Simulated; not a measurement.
Run report: InSiH4Cl3, molecular dynamics (part 1 of 4)

System: InSiH4Cl3.
Method: RKS B3LYP/def2-SVP.

It belongs to a series of runs on one base structure; here: dynamics from the highest image of the converged band.

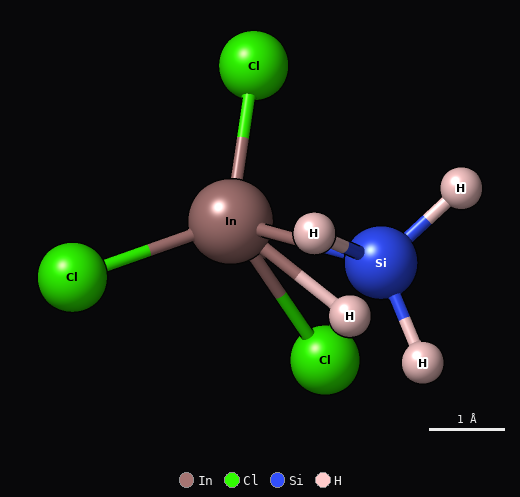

Fig. 1: The starting structure (ball-and-stick view, seen at a tilt). Sticks mark near contacts. Bond lengths as drawn: Cl–In 2.35 to 2.61 Å, H–In 2.06 Å, H–Si 1.49 Å and In–Si 2.83 Å.

The input
```yaml
crystal:
  periodic: [false, false, false]
  atoms:
    - { symbol: In, position_ang: [0.06606, -0.324877, -0.067923] }
    - { symbol: Cl, position_ang: [-0.54227, 0.339976, 2.378976] }
    - { symbol: Cl, position_ang: [2.175698, 0.535637, -0.653122] }
    - { symbol: Cl, position_ang: [-1.791094, -0.109315, -1.49652] }
    - { symbol: Si, position_ang: [0.164899, -2.885664, 1.129306] }
    - { symbol: H, position_ang: [-1.138384, -3.55695, 0.881613] }
    - { symbol: H, position_ang: [1.188495, -3.340173, 0.143095] }
    - { symbol: H, position_ang: [0.667036, -3.175602, 2.503245] }
    - { symbol: H, position_ang: [-0.187539, -1.156532, 1.802731] }
basis:
  gaussian: { orbitals: def2-SVP }
hamiltonian:
  xc: b3lyp
md:
  timestep: 0.5
  n_steps: 200
  ensemble: nve
  temperature: 100.0
  initial_velocities: maxwell_boltzmann
  seed: 7509
```

Run as:
```bash
dft run input.yaml --threads 4 --pin off --max-ram 5120MiB --backend cpu --events-out ev --progress --plain --runs-dir out
```

Log
```
Engine: dft, x86_64-unknown-linux-gnu
Functional definition: B3LYP
  parameter a0 = 0.2
  parameter ax = 0.72
  parameter ac = 0.81
  exchange = (1 - a0 - ax)*slater_x + ax*b88_x + a0*exact_x
  correlation = (1 - ac)*vwn_rpa_c + ac*lyp_c
1266 factors; integrals over basis functions are off by at most 3.0e-4 eV
mean field evaluation 1: about -50674.0851 eV, gradient 2.4e1 eV
mean field evaluation 2: about -50672.1903 eV, gradient 3.6e1 eV
mean field evaluation 4: about -50675.8783 eV, gradient 1.0e0 eV
mean field evaluation 8: about -50675.8822 eV, gradient 2.0e-2 eV
mean field -50675.88219177 eV, -1862.3043212008 hartree, gradient 8.7e-5 eV, S^2 0.000000; 0 other end points of the search recorded, 0 dependent functions left out
the calculation of the forces begins
reference -50675.88249537 eV, -1862.3043323578 hartree; 45, 45 occupied and 73, 73 virtual orbitals, 1266 factors
md step     0: t =     0.00 fs  T =   100.0 K  F+E_penalty+E_count = -50675.88219177 eV  E_kin = 0.090482 eV  conserved = -50675.79170977 eV  (23 SCF iters)
these checks for a lower state are left out or cut short: starts, cluster_reference, orbital_swaps, neighbouring_geometries, increment
1266 factors; integrals over basis functions are off by at most 3.0e-4 eV
mean field evaluation 16: about -50675.8815 eV, gradient 3.6e-1 eV
mean field -50675.88184112 eV, -1862.3043083149 hartree, gradient 1.6e-5 eV, S^2 0.000000; 0 other end points of the search recorded, 0 dependent functions left out
the calculation of the forces begins
reference -50675.88214475 eV, -1862.3043194731 hartree; 45, 45 occupied and 73, 73 virtual orbitals, 1266 factors
md step     1: t =     0.50 fs  T =    99.6 K  F+E_penalty+E_count = -50675.88184112 eV  E_kin = 0.090137 eV  conserved = -50675.79170435 eV  (23 SCF iters)
[... from here on the SCF iterations and repeated set-up lines of each step are left out, up to the last step ...]
md step     2: t =     1.00 fs  T =    98.4 K  F+E_penalty+E_count = -50675.88073950 eV  E_kin = 0.089048 eV  conserved = -50675.79169170 eV  (23 SCF iters)
md step     3: t =     1.50 fs  T =    96.6 K  F+E_penalty+E_count = -50675.87908124 eV  E_kin = 0.087407 eV  conserved = -50675.79167413 eV  (23 SCF iters)
md step     4: t =     2.00 fs  T =    94.5 K  F+E_penalty+E_count = -50675.87714012 eV  E_kin = 0.085485 eV  conserved = -50675.79165513 eV  (23 SCF iters)
md step     5: t =     2.50 fs  T =    92.4 K  F+E_penalty+E_count = -50675.87522424 eV  E_kin = 0.083588 eV  conserved = -50675.79163600 eV  (23 SCF iters)
md step     6: t =     3.00 fs  T =    90.6 K  F+E_penalty+E_count = -50675.87363770 eV  E_kin = 0.082018 eV  conserved = -50675.79161962 eV  (23 SCF iters)
md step     7: t =     3.50 fs  T =    89.6 K  F+E_penalty+E_count = -50675.87264100 eV  E_kin = 0.081033 eV  conserved = -50675.79160762 eV  (23 SCF iters)
md step     8: t =     4.00 fs  T =    89.3 K  F+E_penalty+E_count = -50675.87242471 eV  E_kin = 0.080824 eV  conserved = -50675.79160109 eV  (22 SCF iters)
md step     9: t =     4.50 fs  T =    90.1 K  F+E_penalty+E_count = -50675.87309407 eV  E_kin = 0.081494 eV  conserved = -50675.79160023 eV  (24 SCF iters)
md step    10: t =     5.00 fs  T =    91.8 K  F+E_penalty+E_count = -50675.87466706 eV  E_kin = 0.083063 eV  conserved = -50675.79160390 eV  (23 SCF iters)
md step    11: t =     5.50 fs  T =    94.5 K  F+E_penalty+E_count = -50675.87708770 eV  E_kin = 0.085477 eV  conserved = -50675.79161077 eV  (23 SCF iters)
md step    12: t =     6.00 fs  T =    98.0 K  F+E_penalty+E_count = -50675.88024979 eV  E_kin = 0.088632 eV  conserved = -50675.79161805 eV  (23 SCF iters)
md step    13: t =     6.50 fs  T =   102.1 K  F+E_penalty+E_count = -50675.88403546 eV  E_kin = 0.092411 eV  conserved = -50675.79162441 eV  (24 SCF iters)
md step    14: t =     7.00 fs  T =   106.9 K  F+E_penalty+E_count = -50675.88835371 eV  E_kin = 0.096727 eV  conserved = -50675.79162623 eV  (24 SCF iters)
md step    15: t =     7.50 fs  T =   112.2 K  F+E_penalty+E_count = -50675.89318744 eV  E_kin = 0.101566 eV  conserved = -50675.79162144 eV  (24 SCF iters)
md step    16: t =     8.00 fs  T =   118.3 K  F+E_penalty+E_count = -50675.89862900 eV  E_kin = 0.107021 eV  conserved = -50675.79160847 eV  (24 SCF iters)
md step    17: t =     8.50 fs  T =   125.2 K  F+E_penalty+E_count = -50675.90490299 eV  E_kin = 0.113315 eV  conserved = -50675.79158763 eV  (28 SCF iters)
md step    18: t =     9.00 fs  T =   133.5 K  F+E_penalty+E_count = -50675.91236366 eV  E_kin = 0.120803 eV  conserved = -50675.79156107 eV  (28 SCF iters)
md step    19: t =     9.50 fs  T =   143.6 K  F+E_penalty+E_count = -50675.92146263 eV  E_kin = 0.129930 eV  conserved = -50675.79153292 eV  (25 SCF iters)
md step    20: t =    10.00 fs  T =   156.0 K  F+E_penalty+E_count = -50675.93268467 eV  E_kin = 0.141175 eV  conserved = -50675.79150948 eV  (28 SCF iters)
md step    21: t =    10.50 fs  T =   171.3 K  F+E_penalty+E_count = -50675.94645483 eV  E_kin = 0.154956 eV  conserved = -50675.79149849 eV  (28 SCF iters)
md step    22: t =    11.00 fs  T =   189.6 K  F+E_penalty+E_count = -50675.96302626 eV  E_kin = 0.171519 eV  conserved = -50675.79150746 eV  (28 SCF iters)
md step    23: t =    11.50 fs  T =   210.9 K  F+E_penalty+E_count = -50675.98236632 eV  E_kin = 0.190823 eV  conserved = -50675.79154376 eV  (28 SCF iters)
md step    24: t =    12.00 fs  T =   234.8 K  F+E_penalty+E_count = -50676.00405381 eV  E_kin = 0.212441 eV  conserved = -50675.79161287 eV  (28 SCF iters)
md step    25: t =    12.50 fs  T =   260.3 K  F+E_penalty+E_count = -50676.02720679 eV  E_kin = 0.235490 eV  conserved = -50675.79171679 eV  (27 SCF iters)
md step    26: t =    13.00 fs  T =   285.8 K  F+E_penalty+E_count = -50676.05046231 eV  E_kin = 0.258609 eV  conserved = -50675.79185371 eV  (27 SCF iters)
md step    27: t =    13.50 fs  T =   309.5 K  F+E_penalty+E_count = -50676.07202870 eV  E_kin = 0.280015 eV  conserved = -50675.79201351 eV  (28 SCF iters)
md step    28: t =    14.00 fs  T =   329.0 K  F+E_penalty+E_count = -50676.08985328 eV  E_kin = 0.297677 eV  conserved = -50675.79217603 eV  (28 SCF iters)
md step    29: t =    14.50 fs  T =   342.2 K  F+E_penalty+E_count = -50676.10193941 eV  E_kin = 0.309631 eV  conserved = -50675.79230846 eV  (28 SCF iters)
md step    30: t =    15.00 fs  T =   347.5 K  F+E_penalty+E_count = -50676.10683587 eV  E_kin = 0.314468 eV  conserved = -50675.79236804 eV  (28 SCF iters)
md step    31: t =    15.50 fs  T =   344.8 K  F+E_penalty+E_count = -50676.10425439 eV  E_kin = 0.311940 eV  conserved = -50675.79231411 eV  (27 SCF iters)
md step    32: t =    16.00 fs  T =   335.4 K  F+E_penalty+E_count = -50676.09564295 eV  E_kin = 0.303518 eV  conserved = -50675.79212543 eV  (27 SCF iters)
md step    33: t =    16.50 fs  T =   323.4 K  F+E_penalty+E_count = -50676.08442346 eV  E_kin = 0.292597 eV  conserved = -50675.79182649 eV  (28 SCF iters)
md step    34: t =    17.00 fs  T =   313.9 K  F+E_penalty+E_count = -50676.07554842 eV  E_kin = 0.284050 eV  conserved = -50675.79149857 eV  (28 SCF iters)
md step    35: t =    17.50 fs  T =   312.7 K  F+E_penalty+E_count = -50676.07423530 eV  E_kin = 0.282973 eV  conserved = -50675.79126261 eV  (27 SCF iters)
md step    36: t =    18.00 fs  T =   323.8 K  F+E_penalty+E_count = -50676.08416328 eV  E_kin = 0.292937 eV  conserved = -50675.79122660 eV  (28 SCF iters)
md step    37: t =    18.50 fs  T =   347.5 K  F+E_penalty+E_count = -50676.10588292 eV  E_kin = 0.314452 eV  conserved = -50675.79143059 eV  (28 SCF iters)
md step    38: t =    19.00 fs  T =   380.7 K  F+E_penalty+E_count = -50676.13626101 eV  E_kin = 0.344442 eV  conserved = -50675.79181900 eV  (27 SCF iters)
md step    39: t =    19.50 fs  T =   416.7 K  F+E_penalty+E_count = -50676.16933515 eV  E_kin = 0.377069 eV  conserved = -50675.79226632 eV  (27 SCF iters)
md step    40: t =    20.00 fs  T =   448.2 K  F+E_penalty+E_count = -50676.19820453 eV  E_kin = 0.405569 eV  conserved = -50675.79263545 eV  (27 SCF iters)
md step    41: t =    20.50 fs  T =   468.9 K  F+E_penalty+E_count = -50676.21710960 eV  E_kin = 0.424277 eV  conserved = -50675.79283236 eV  (27 SCF iters)
md step    42: t =    21.00 fs  T =   475.3 K  F+E_penalty+E_count = -50676.22291228 eV  E_kin = 0.430088 eV  conserved = -50675.79282397 eV  (27 SCF iters)
md step    43: t =    21.50 fs  T =   467.5 K  F+E_penalty+E_count = -50676.21564624 eV  E_kin = 0.423014 eV  conserved = -50675.79263246 eV  (27 SCF iters)
md step    44: t =    22.00 fs  T =   448.6 K  F+E_penalty+E_count = -50676.19822159 eV  E_kin = 0.405908 eV  conserved = -50675.79231382 eV  (27 SCF iters)
md step    45: t =    22.50 fs  T =   424.0 K  F+E_penalty+E_count = -50676.17558476 eV  E_kin = 0.383647 eV  conserved = -50675.79193751 eV  (28 SCF iters)
md step    46: t =    23.00 fs  T =   400.1 K  F+E_penalty+E_count = -50676.15363274 eV  E_kin = 0.362060 eV  conserved = -50675.79157309 eV  (28 SCF iters)
md step    47: t =    23.50 fs  T =   383.3 K  F+E_penalty+E_count = -50676.13810038 eV  E_kin = 0.346818 eV  conserved = -50675.79128260 eV  (28 SCF iters)
md step    48: t =    24.00 fs  T =   378.5 K  F+E_penalty+E_count = -50676.13357294 eV  E_kin = 0.342461 eV  conserved = -50675.79111214 eV  (22 SCF iters)
md step    49: t =    24.50 fs  T =   388.7 K  F+E_penalty+E_count = -50676.14275470 eV  E_kin = 0.351670 eV  conserved = -50675.79108447 eV  (23 SCF iters)
md step    50: t =    25.00 fs  T =   414.3 K  F+E_penalty+E_count = -50676.16609421 eV  E_kin = 0.374897 eV  conserved = -50675.79119747 eV  (28 SCF iters)
md step    51: t =    25.50 fs  T =   453.5 K  F+E_penalty+E_count = -50676.20180398 eV  E_kin = 0.410378 eV  conserved = -50675.79142616 eV  (27 SCF iters)
md step    52: t =    26.00 fs  T =   502.3 K  F+E_penalty+E_count = -50676.24624267 eV  E_kin = 0.454513 eV  conserved = -50675.79172946 eV  (27 SCF iters)
md step    53: t =    26.50 fs  T =   555.4 K  F+E_penalty+E_count = -50676.29456376 eV  E_kin = 0.502507 eV  conserved = -50675.79205635 eV  (27 SCF iters)
md step    54: t =    27.00 fs  T =   606.9 K  F+E_penalty+E_count = -50676.34152416 eV  E_kin = 0.549171 eV  conserved = -50675.79235347 eV  (27 SCF iters)
md step    55: t =    27.50 fs  T =   651.8 K  F+E_penalty+E_count = -50676.38235364 eV  E_kin = 0.589787 eV  conserved = -50675.79256711 eV  (28 SCF iters)
md step    56: t =    28.00 fs  T =   686.3 K  F+E_penalty+E_count = -50676.41361470 eV  E_kin = 0.620965 eV  conserved = -50675.79264957 eV  (27 SCF iters)
md step    57: t =    28.50 fs  T =   708.8 K  F+E_penalty+E_count = -50676.43394673 eV  E_kin = 0.641375 eV  conserved = -50675.79257150 eV  (27 SCF iters)
md step    58: t =    29.00 fs  T =   720.8 K  F+E_penalty+E_count = -50676.44451401 eV  E_kin = 0.652179 eV  conserved = -50675.79233541 eV  (27 SCF iters)
md step    59: t =    29.50 fs  T =   726.0 K  F+E_penalty+E_count = -50676.44892480 eV  E_kin = 0.656934 eV  conserved = -50675.79199124 eV  (24 SCF iters)
md step    60: t =    30.00 fs  T =   730.3 K  F+E_penalty+E_count = -50676.45242627 eV  E_kin = 0.660791 eV  conserved = -50675.79163494 eV  (27 SCF iters)
md step    61: t =    30.50 fs  T =   739.4 K  F+E_penalty+E_count = -50676.46042852 eV  E_kin = 0.669049 eV  conserved = -50675.79137990 eV  (27 SCF iters)
md step    62: t =    31.00 fs  T =   757.6 K  F+E_penalty+E_count = -50676.47678985 eV  E_kin = 0.685480 eV  conserved = -50675.79131017 eV  (27 SCF iters)
md step    63: t =    31.50 fs  T =   785.9 K  F+E_penalty+E_count = -50676.50255319 eV  E_kin = 0.711112 eV  conserved = -50675.79144079 eV  (27 SCF iters)
md step    64: t =    32.00 fs  T =   822.3 K  F+E_penalty+E_count = -50676.53571023 eV  E_kin = 0.743998 eV  conserved = -50675.79171249 eV  (27 SCF iters)
md step    65: t =    32.50 fs  T =   862.1 K  F+E_penalty+E_count = -50676.57207242 eV  E_kin = 0.780050 eV  conserved = -50675.79202220 eV  (27 SCF iters)
md step    66: t =    33.00 fs  T =   900.2 K  F+E_penalty+E_count = -50676.60678832 eV  E_kin = 0.814514 eV  conserved = -50675.79227456 eV  (28 SCF iters)
md step    67: t =    33.50 fs  T =   932.1 K  F+E_penalty+E_count = -50676.63579762 eV  E_kin = 0.843384 eV  conserved = -50675.79241335 eV  (27 SCF iters)
md step    68: t =    34.00 fs  T =   955.2 K  F+E_penalty+E_count = -50676.65671922 eV  E_kin = 0.864290 eV  conserved = -50675.79242942 eV  (27 SCF iters)
md step    69: t =    34.50 fs  T =   968.9 K  F+E_penalty+E_count = -50676.66904164 eV  E_kin = 0.876694 eV  conserved = -50675.79234744 eV  (27 SCF iters)
md step    70: t =    35.00 fs  T =   974.3 K  F+E_penalty+E_count = -50676.67379664 eV  E_kin = 0.881591 eV  conserved = -50675.79220569 eV  (27 SCF iters)
md step    71: t =    35.50 fs  T =   973.6 K  F+E_penalty+E_count = -50676.67300504 eV  E_kin = 0.880966 eV  conserved = -50675.79203863 eV  (27 SCF iters)
md step    72: t =    36.00 fs  T =   969.5 K  F+E_penalty+E_count = -50676.66913913 eV  E_kin = 0.877265 eV  conserved = -50675.79187418 eV  (27 SCF iters)
md step    73: t =    36.50 fs  T =   964.8 K  F+E_penalty+E_count = -50676.66470729 eV  E_kin = 0.872981 eV  conserved = -50675.79172624 eV  (26 SCF iters)
md step    74: t =    37.00 fs  T =   962.0 K  F+E_penalty+E_count = -50676.66200782 eV  E_kin = 0.870406 eV  conserved = -50675.79160174 eV  (26 SCF iters)
md step    75: t =    37.50 fs  T =   963.2 K  F+E_penalty+E_count = -50676.66300133 eV  E_kin = 0.871499 eV  conserved = -50675.79150281 eV  (27 SCF iters)
md step    76: t =    38.00 fs  T =   970.2 K  F+E_penalty+E_count = -50676.66925590 eV  E_kin = 0.877825 eV  conserved = -50675.79143075 eV  (27 SCF iters)
md step    77: t =    38.50 fs  T =   984.2 K  F+E_penalty+E_count = -50676.68191100 eV  E_kin = 0.890522 eV  conserved = -50675.79138871 eV  (24 SCF iters)
md step    78: t =    39.00 fs  T =  1006.0 K  F+E_penalty+E_count = -50676.70162287 eV  E_kin = 0.910241 eV  conserved = -50675.79138211 eV  (26 SCF iters)
md step    79: t =    39.50 fs  T =  1035.6 K  F+E_penalty+E_count = -50676.72847780 eV  E_kin = 0.937059 eV  conserved = -50675.79141903 eV  (27 SCF iters)
md step    80: t =    40.00 fs  T =  1072.4 K  F+E_penalty+E_count = -50676.76187644 eV  E_kin = 0.970369 eV  conserved = -50675.79150780 eV  (27 SCF iters)
md step    81: t =    40.50 fs  T =  1114.9 K  F+E_penalty+E_count = -50676.80041937 eV  E_kin = 1.008765 eV  conserved = -50675.79165426 eV  (27 SCF iters)
md step    82: t =    41.00 fs  T =  1160.4 K  F+E_penalty+E_count = -50676.84184029 eV  E_kin = 1.049983 eV  conserved = -50675.79185712 eV  (27 SCF iters)
md step    83: t =    41.50 fs  T =  1205.7 K  F+E_penalty+E_count = -50676.88305276 eV  E_kin = 1.090949 eV  conserved = -50675.79210426 eV  (27 SCF iters)
md step    84: t =    42.00 fs  T =  1246.7 K  F+E_penalty+E_count = -50676.92037719 eV  E_kin = 1.128011 eV  conserved = -50675.79236615 eV  (27 SCF iters)
md step    85: t =    42.50 fs  T =  1279.2 K  F+E_penalty+E_count = -50676.95001691 eV  E_kin = 1.157422 eV  conserved = -50675.79259530 eV  (27 SCF iters)
md step    86: t =    43.00 fs  T =  1299.8 K  F+E_penalty+E_count = -50676.96880169 eV  E_kin = 1.176070 eV  conserved = -50675.79273123 eV  (27 SCF iters)
md step    87: t =    43.50 fs  T =  1306.8 K  F+E_penalty+E_count = -50676.97512188 eV  E_kin = 1.182411 eV  conserved = -50675.79271134 eV  (27 SCF iters)
md step    88: t =    44.00 fs  T =  1301.2 K  F+E_penalty+E_count = -50676.96983708 eV  E_kin = 1.177338 eV  conserved = -50675.79249879 eV  (26 SCF iters)
md step    89: t =    44.50 fs  T =  1287.2 K  F+E_penalty+E_count = -50676.95675757 eV  E_kin = 1.164644 eV  conserved = -50675.79211354 eV  (26 SCF iters)
md step    90: t =    45.00 fs  T =  1271.6 K  F+E_penalty+E_count = -50676.94224866 eV  E_kin = 1.150599 eV  conserved = -50675.79164975 eV  (26 SCF iters)
md step    91: t =    45.50 fs  T =  1262.7 K  F+E_penalty+E_count = -50676.93372964 eV  E_kin = 1.142471 eV  conserved = -50675.79125856 eV  (26 SCF iters)
md step    92: t =    46.00 fs  T =  1266.9 K  F+E_penalty+E_count = -50676.93736924 eV  E_kin = 1.146284 eV  conserved = -50675.79108501 eV  (26 SCF iters)
md step    93: t =    46.50 fs  T =  1287.2 K  F+E_penalty+E_count = -50676.95589345 eV  E_kin = 1.164696 eV  conserved = -50675.79119760 eV  (27 SCF iters)
md step    94: t =    47.00 fs  T =  1321.8 K  F+E_penalty+E_count = -50676.98756941 eV  E_kin = 1.196020 eV  conserved = -50675.79154900 eV  (27 SCF iters)
md step    95: t =    47.50 fs  T =  1364.8 K  F+E_penalty+E_count = -50677.02690720 eV  E_kin = 1.234902 eV  conserved = -50675.79200489 eV  (24 SCF iters)
md step    96: t =    48.00 fs  T =  1408.3 K  F+E_penalty+E_count = -50677.06667387 eV  E_kin = 1.274259 eV  conserved = -50675.79241451 eV  (27 SCF iters)
md step    97: t =    48.50 fs  T =  1445.1 K  F+E_penalty+E_count = -50677.10019262 eV  E_kin = 1.307518 eV  conserved = -50675.79267477 eV  (27 SCF iters)
md step    98: t =    49.00 fs  T =  1470.1 K  F+E_penalty+E_count = -50677.12297314 eV  E_kin = 1.330219 eV  conserved = -50675.79275422 eV  (27 SCF iters)
md step    99: t =    49.50 fs  T =  1481.6 K  F+E_penalty+E_count = -50677.13328582 eV  E_kin = 1.340607 eV  conserved = -50675.79267869 eV  (26 SCF iters)
md step   100: t =    50.00 fs  T =  1480.2 K  F+E_penalty+E_count = -50677.13185404 eV  E_kin = 1.339352 eV  conserved = -50675.79250173 eV  (26 SCF iters)
md step   101: t =    50.50 fs  T =  1468.6 K  F+E_penalty+E_count = -50677.12109139 eV  E_kin = 1.328815 eV  conserved = -50675.79227638 eV  (26 SCF iters)
md step   102: t =    51.00 fs  T =  1450.3 K  F+E_penalty+E_count = -50677.10428405 eV  E_kin = 1.312239 eV  conserved = -50675.79204497 eV  (26 SCF iters)
md step   103: t =    51.50 fs  T =  1429.1 K  F+E_penalty+E_count = -50677.08492805 eV  E_kin = 1.293094 eV  conserved = -50675.79183408 eV  (26 SCF iters)
md step   104: t =    52.00 fs  T =  1408.7 K  F+E_penalty+E_count = -50677.06628980 eV  E_kin = 1.274632 eV  conserved = -50675.79165743 eV  (26 SCF iters)
md step   105: t =    52.50 fs  T =  1392.1 K  F+E_penalty+E_count = -50677.05115361 eV  E_kin = 1.259632 eV  conserved = -50675.79152145 eV  (26 SCF iters)
md step   106: t =    53.00 fs  T =  1381.8 K  F+E_penalty+E_count = -50677.04168677 eV  E_kin = 1.250257 eV  conserved = -50675.79143013 eV  (26 SCF iters)
md step   107: t =    53.50 fs  T =  1379.2 K  F+E_penalty+E_count = -50677.03935685 eV  E_kin = 1.247970 eV  conserved = -50675.79138662 eV  (26 SCF iters)
```

Time and hardware: the B3LYP/def2-SVP dynamics run behind this (9 atoms in its input) needed 3.1 min of wall time on 4 threads of AMD EPYC 9R45 (Zen 5), with a peak memory of 0.36 GiB. The host was shared, and the program was a development build.
